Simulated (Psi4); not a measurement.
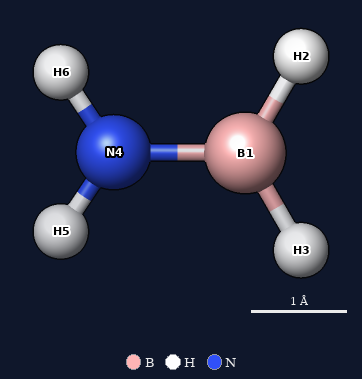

The structure as given in the input (ball-and-stick view, seen on its broad side; atoms are numbered from 1 in the order of the input). Bond lengths as drawn: B–H 1.18 Å, B–N 1.39 Å and H–N 1.01 Å.

**Single-point calculation, with input and output: BNH₄ (part 1 of 2)**

System: BNH₄ (BH2(NH2)), SMILES [H]B([H])N.
Method: DLPNO-CCSD(T)/cc-pVTZ, RHF (Psi4 1.11).

The geometry was optimised with HF-3c/MINIX.

**Output**
```
Psi4 1.11 release

   => Loading Basis Set <=

    Name: CC-PVTZ
    Role: ORBITAL
    Keyword: BASIS

         ---------------------------------------------------------
                                   SCF
                              RHF Reference
                        1 Threads,   1525 MiB Core
         ---------------------------------------------------------

  ==> Geometry <==

    Molecular point group: c1
    Full point group: C1

    Geometry (in Angstrom), charge = 0, multiplicity = 1:

       Center              X                  Y                   Z               Mass
    ------------   -----------------  -----------------  -----------------  -----------------
         B            0.393085999331     0.654025882309     0.007715485485    11.009305360000
         H            1.391534999331     0.733999882309     0.638000485485     1.007825032230
         H           -0.002191000669     1.586274882309    -0.604845514515     1.007825032230
         N           -0.321524000669    -0.535516117691    -0.006688514515    14.003074004430
         H           -1.179900000669    -0.662287117691    -0.522230514515     1.007825032230
         H           -0.036080000669    -1.361804117691     0.497725485485     1.007825032230

  Running in c1 symmetry.

  Rotational constants: A =      4.74416  B =      0.91762  C =      0.76890 [cm^-1]
  Rotational constants: A = 142226.39665  B =  27509.54475  C =  23051.03952 [MHz]
  Nuclear repulsion =   32.306576838282623

  Charge       = 0
  Multiplicity = 1
  Electrons    = 16
  Nalpha       = 8
  Nbeta        = 8

  ==> Algorithm <==

  SCF Algorithm Type is DF.
  DIIS enabled.
  MOM disabled.
  Fractional occupation disabled.
  Guess Type is SAD.
  Energy threshold   = 1.00e-08
  Density threshold  = 1.00e-08
  Integral threshold = 1.00e-12

  ==> Primary Basis <==

  Basis Set: CC-PVTZ
    Blend: CC-PVTZ
    Number of shells: 44
    Number of basis functions: 116
    Number of Cartesian functions: 130
    Spherical Harmonics?: true
    Max angular momentum: 3

   => Loading Basis Set <=

    Name: (CC-PVTZ AUX)
    Role: JKFIT
    Keyword: DF_BASIS_SCF

  ==> Integral Setup <==

  DFHelper Memory: AOs need 0.031 GiB; user supplied 1.118 GiB.
  SCF_SUBTYPE=INCORE selected. In-core MEM_DF algorithm will be used.
  Using in-core AOs.

  ==> MemDFJK: Density-Fitted J/K Matrices <==

    J tasked:                   Yes
    K tasked:                   Yes
    wK tasked:                   No
    Memory [MiB]:              1144
    Algorithm:                 Core
    Schwarz Cutoff:           1E-12
    Mask sparsity (%):       0.0000
    Fitting Condition:        1E-10

   => Auxiliary Basis Set <=

  Basis Set: (CC-PVTZ AUX)
    Blend: CC-PVTZ-JKFIT
    Number of shells: 90
    Number of basis functions: 278
    Number of Cartesian functions: 332
    Spherical Harmonics?: true
    Max angular momentum: 4

  Minimum eigenvalue in the overlap matrix is 1.1587005854E-03.
  Reciprocal condition number of the overlap matrix is 1.7897981389E-04.
    Using symmetric orthogonalization.

  ==> Pre-Iterations <==

  SCF Guess: Superposition of Atomic Densities via on-the-fly atomic UHF (no occupation information).

   -------------------------
    Irrep   Nso     Nmo
   -------------------------
     A        116     116
   -------------------------
    Total     116     116
   -------------------------

  ==> Iterations <==

                           Total Energy        Delta E     RMS |[F,P]|

   @DF-RHF iter SAD:   -80.70799638091913   -8.07080e+01   0.00000e+00
   @DF-RHF iter   1:   -81.44711875877775   -7.39122e-01   3.53945e-03 ADIIS/DIIS
   @DF-RHF iter   2:   -81.50736395517896   -6.02452e-02   1.86615e-03 ADIIS/DIIS
   @DF-RHF iter   3:   -81.52564966738893   -1.82857e-02   2.61796e-04 ADIIS/DIIS
   @DF-RHF iter   4:   -81.52631955352165   -6.69886e-04   6.69660e-05 DIIS
   @DF-RHF iter   5:   -81.52636236867416   -4.28152e-05   1.08750e-05 DIIS
   @DF-RHF iter   6:   -81.52636437395481   -2.00528e-06   2.55926e-06 DIIS
   @DF-RHF iter   7:   -81.52636449820132   -1.24247e-07   5.95554e-07 DIIS
   @DF-RHF iter   8:   -81.52636450638336   -8.18204e-09   1.39075e-07 DIIS
   @DF-RHF iter   9:   -81.52636450673529   -3.51932e-10   2.21624e-08 DIIS
   @DF-RHF iter  10:   -81.52636450674486   -9.56391e-12   2.90071e-09 DIIS
  Energy and wave function converged.

  ==> Post-Iterations <==

    Orbital Energies [Eh]
    ---------------------

    Doubly Occupied:

       1A    -15.555149     2A     -7.578936     3A     -1.158561
       4A     -0.716376     5A     -0.680884     6A     -0.556965
       7A     -0.462495     8A     -0.438622

    Virtual:

       9A      0.133895    10A      0.141393    11A      0.185319
      12A      0.229740    13A      0.248362    14A      0.287036
      15A      0.303286    16A      0.304074    17A      0.358073
      18A      0.485596    19A      0.518519    20A      0.547376
      21A      0.561499    22A      0.623338    23A      0.665054
      24A      0.677450    25A      0.717658    26A      0.719171
      27A      0.783855    28A      0.831243    29A      0.832007
      30A      0.868211    31A      0.905580    32A      1.079578
      33A      1.116395    34A      1.142652    35A      1.172599
      36A      1.207537    37A      1.283879    38A      1.304466
      39A      1.419830    40A      1.441226    41A      1.500265
      42A      1.574913    43A      1.589184    44A      1.592093
      45A      1.623258    46A      1.657891    47A      1.745452
      48A      1.756254    49A      1.907821    50A      1.921655
      51A      2.098227    52A      2.131291    53A      2.158696
      54A      2.246807    55A      2.277242    56A      2.279234
      57A      2.325100    58A      2.407134    59A      2.407768
      60A      2.520087    61A      2.667321    62A      2.782223
      63A      2.784129    64A      2.931945    65A      3.174266
      66A      3.330007    67A      3.349278    68A      3.435316
      69A      3.443877    70A      3.538009    71A      3.611458
      72A      3.639928    73A      3.697999    74A      3.822830
      75A      3.905563    76A      3.925860    77A      3.927394
      78A      3.978381    79A      4.059201    80A      4.072046
      81A      4.188945    82A      4.218530    83A      4.228353
      84A      4.254436    85A      4.287468    86A      4.346400
      87A      4.422303    88A      4.432657    89A      4.449779
      90A      4.468069    91A      4.557229    92A      4.568300
      93A      4.600978    94A      4.785929    95A      4.856635
      96A      4.863515    97A      4.981018    98A      4.982326
      99A      5.108632   100A      5.112332   101A      5.132746
     102A      5.221749   103A      5.339426   104A      5.403397
     105A      5.627378   106A      5.820183   107A      5.979977
     108A      5.986030   109A      6.128513   110A      6.156933
     111A      6.160656   112A      6.413839   113A      6.699575
     114A      7.418324   115A     10.366148   116A     13.588561

    Final Occupation by Irrep:
              A
    DOCC [     8 ]
    NA   [     8 ]
    NB   [     8 ]

  @DF-RHF Final Energy:   -81.52636450674486

   => Energetics <=

    Nuclear Repulsion Energy =             32.3065768382826235
    One-Electron Energy =                -173.3699061258671463
    Two-Electron Energy =                  59.5369647808396536
    Total Energy =                        -81.5263645067448550

Computation Completed

Properties will be evaluated at   0.000000,   0.000000,   0.000000 [a0]

Properties computed using the SCF density matrix

 Multipole Moments:

 ------------------------------------------------------------------------------------
     Multipole            Electronic (a.u.)      Nuclear  (a.u.)        Total (a.u.)
 ------------------------------------------------------------------------------------

 L = 1.  Multiply by 2.5417464519 to convert [e a0] to [Debye]
 Dipole X            :         -0.1445150           -0.2114112           -0.3559262
 Dipole Y            :         -0.2497447           -0.3444969           -0.5942415
 Dipole Z            :         -0.0091424            0.0007706           -0.0083718
 Magnitude           :                                                    0.6927312

 ------------------------------------------------------------------------------------

	total time  =          2 seconds =       0.03 minutes

  //>>>>>>>>>>>>>>>>>>>>>>>>>>>>>>>>>>>//
  //           DLPNO-CCSD(T)           //
  //<<<<<<<<<<<<<<<<<<<<<<<<<<<<<<<<<<<//

   => Loading Basis Set <=

    Name: (CC-PVTZ AUX)
    Role: RIFIT
    Keyword: DF_BASIS_CC

   --------------------------------------------
                    DLPNO-CCSD
   --------------------------------------------

  DLPNO convergence set to NORMAL.

  Detailed DLPNO thresholds and cutoffs:
    T_CUT_PNO        = 3.3300e-07
    T_DIAG_SCALE     = 3.0000e-02
    T_CORE_SCALE     = 1.0000e-02
    T_CUT_TRACE      = 9.9000e-01
    T_CUT_ENERGY     = 9.9000e-01
    T_CUT_PAIRS      = 1.0000e-04
    T_CUT_PAIRS_MP2  = 1.0000e-06
    T_CUT_PRE        = 1.0000e-06
    T_CUT_DO_PRE     = 3.0000e-02
    T_CUT_MKN        = 1.0000e-03
    T_CUT_PNO_MP2    = 3.3300e-09
    T_CUT_TRACE_MP2  = 9.9900e-01
    T_CUT_ENERGY_MP2 = 9.9700e-01
    T_CUT_DO         = 1.0000e-02
    T_CUT_DO_IJ      = 1.0000e-05
    T_CUT_DO_UV      = 1.0000e-05
    T_CUT_CLMO       = 1.0000e-04
    T_CUT_CPAO       = 1.0000e-04
    S_CUT            = 1.0000e-08
    F_CUT            = 1.0000e-05
    INTS_TOL (AO)    = 1.0000e-10
    MIN_PNOS         =      5

  ==> Basis Set Information <==

   ----------------------------------------------
      NBF   NFRZC   NACT   NDOCC   NVIR   NAUX
   ----------------------------------------------
      116      2      6       8     108    282
   ----------------------------------------------

  ==> Boys Localizer <==

    Convergence =   1.000E-12
    Maxiter     =        1000

    Iteration                   Metric       Residual
    @Boys    0   9.5893863682657141E+00              -
    @Boys    1   2.2672579518995470E+01   1.364341E+00
    @Boys    2   2.4511810056650898E+01   8.112136E-02
    @Boys    3   2.4613418879328066E+01   4.145301E-03
    @Boys    4   2.4620874668570394E+01   3.029156E-04
    @Boys    5   2.4621920096374993E+01   4.246103E-05
    @Boys    6   2.4621985517963086E+01   2.657047E-06
    @Boys    7   2.4621992453832320E+01   2.816941E-07
    @Boys    8   2.4621993137745481E+01   2.777652E-08
    @Boys    9   2.4621993163017656E+01   1.026407E-09
    @Boys   10   2.4621993167060968E+01   1.642154E-10
    @Boys   11   2.4621993167558514E+01   2.020742E-11
    @Boys   12   2.4621993167635555E+01   3.128934E-12
    @Boys   13   2.4621993167641953E+01   2.598667E-13

    Boys Localizer converged.

  ==> Crude Prescreening (Determines Semicanonical-MP2 Pairs) <==

    T_CUT_MKN set to 1.000e-01
    T_CUT_DO  set to 2.000e-02

  ==> Forming Local MO Domains <==

    Auxiliary BFs per Local MO:
      Average =  128 AUX BFs (2 atoms)
      Min     =  111 AUX BFs (2 atoms)
      Max     =  162 AUX BFs (2 atoms)

    Projected AOs per Local MO:
      Average =  116 PAOs (6 atoms)
      Min     =  116 PAOs (6 atoms)
      Max     =  116 PAOs (6 atoms)

    Local MOs per Local MO:
      Average =    6 LMOs
      Min     =    6 LMOs
      Max     =    6 LMOs

    Screened 0 of 36 LMO pairs (0.00 %)
             0 pairs met overlap criteria
             6 pairs met energy criteria

    Screened LMO pair energy =  0.000000000000

  ==> Merging LMO Domains into LMO Pair Domains <==

    Auxiliary BFs per Local MO pair:
      Average =  180 AUX BFs (3 atoms)
      Min     =  111 AUX BFs (2 atoms)
      Max     =  222 AUX BFs (4 atoms)

    Local MOs per Local MO pair:
      Average =    6 LMOs
      Min     =    6 LMOs
      Max     =    6 LMOs

    Projected AOs per Local MO pair:
      Average =  116 PAOs (6 atoms)
      Min     =  116 PAOs (6 atoms)
      Max     =  116 PAOs (6 atoms)

  ==> Transforming 3-Index Integrals to LMO/PAO basis <==

  ==> Initial semi-canonical MP2 prescreening of pairs <==

  ==> Semi-Canonical MP2 Pair Prescreening <==

    Eliminated Pairs (SC-LMP2)         = 0
    Surviving Pairs                    = 36
    Surviving Pairs / Non-dipole Pairs = (100.00 %)
    Eliminated Pair dE                 = 0.000000000000

  ==> Refined Prescreening (Determines Strong and Weak Pairs) <==

    T_CUT_MKN reset to 1.000e-03
    T_CUT_DO  reset to 1.000e-02

  ==> Forming Local MO Domains <==

    Auxiliary BFs per Local MO:
      Average =  262 AUX BFs (5 atoms)
      Min     =  252 AUX BFs (5 atoms)
      Max     =  282 AUX BFs (6 atoms)

    Projected AOs per Local MO:
      Average =  116 PAOs (6 atoms)
      Min     =  116 PAOs (6 atoms)
      Max     =  116 PAOs (6 atoms)
```

Timing: the Psi4 run behind this (6 atoms in its input) took 73 s of wall time on one thread of Intel Xeon Platinum 8175M (Skylake/Cascade Lake). Command: `psi4 -i bh4n.inp -o bh4n.out -n 1`. The host was shared with other jobs, which can slow a run.
